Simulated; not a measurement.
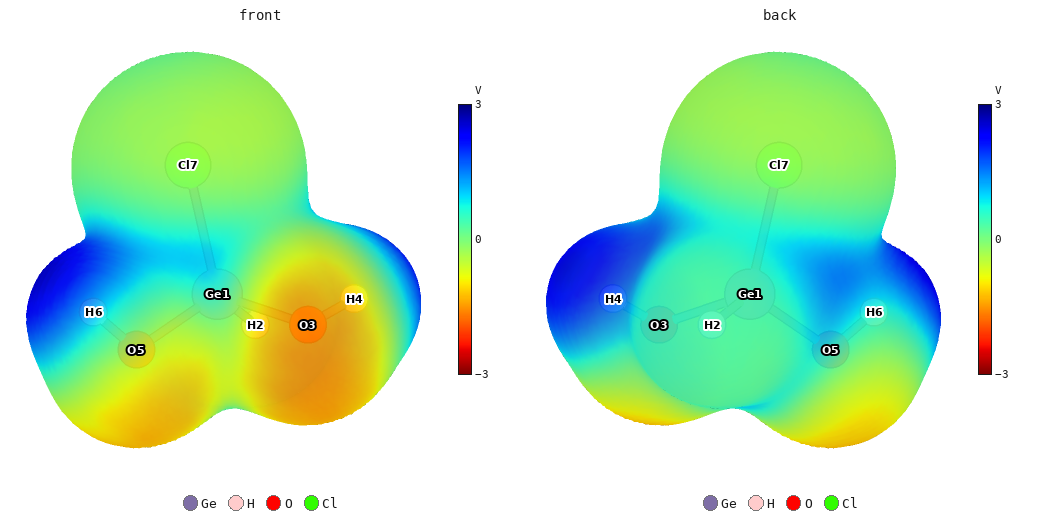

Figure 1: ClGeH3O2. The electrostatic potential painted on the density surface at 0.002 e/bohr³, seen from the front and from behind; red is negative and blue positive.

Not at a stationary point (largest force 1.6 eV/Å).

All numbers below come from an electronic-structure code, RKS PBE-D4/def2-SVP.

The calculation's input:

```
crystal:
  periodic: [false, false, false]
  atoms:
    - { symbol: Ge, position_ang: [0.0, 0.0, 0.0] }
    - { symbol: H, position_ang: [0.9237, 0.0, 1.4863] }
    - { symbol: O, position_ang: [1.9022, 0.0, 0.5126] }
    - { symbol: H, position_ang: [2.2186, -0.9521, 0.3959] }
    - { symbol: O, position_ang: [-0.8337, 1.4443, -0.5894] }
    - { symbol: H, position_ang: [-1.7915, 1.2136, -0.8118] }
    - { symbol: Cl, position_ang: [-1.0456, -1.8115, -0.7393] }
basis:
  gaussian: { orbitals: def2-SVP }
hamiltonian:
  xc: pbe
  dispersion: d4
relax:
  f_tol: 0.15
  max_steps: 25
  restrain:
    - { distance: [1, 2], at: 2.21, k: 30.0 }
    - { distance: [0, 1], at: 1.55, k: 30.0 }
    - { distance: [0, 2], at: 1.77, k: 30.0 }
output:
  orbitals: {}
```

Command:

```sh
dft run input.yaml --threads 2 --pin off --max-ram 3072MiB --backend cpu --events-out ev --progress --plain --runs-dir out
```

The fields are those of the run's last geometry, not of the input's.

### Which sites attract a positive test charge, and which a negative one?

A positive charge is drawn to the negative regions and a negative charge to the positive ones. The most negative region (about −1.6 V) lies over O3, the most positive (about +2.6 V) over H6. O3 is a likely acceptor of a hydrogen bond.

The PBE-D4/def2-SVP relaxation behind this (7 atoms in its input) took 9.2 s of wall time on 2 threads of AMD EPYC 7R43 (Zen 3), with a peak memory of 0.15 GiB. The host was shared, so the time is rough. The program was a development build.
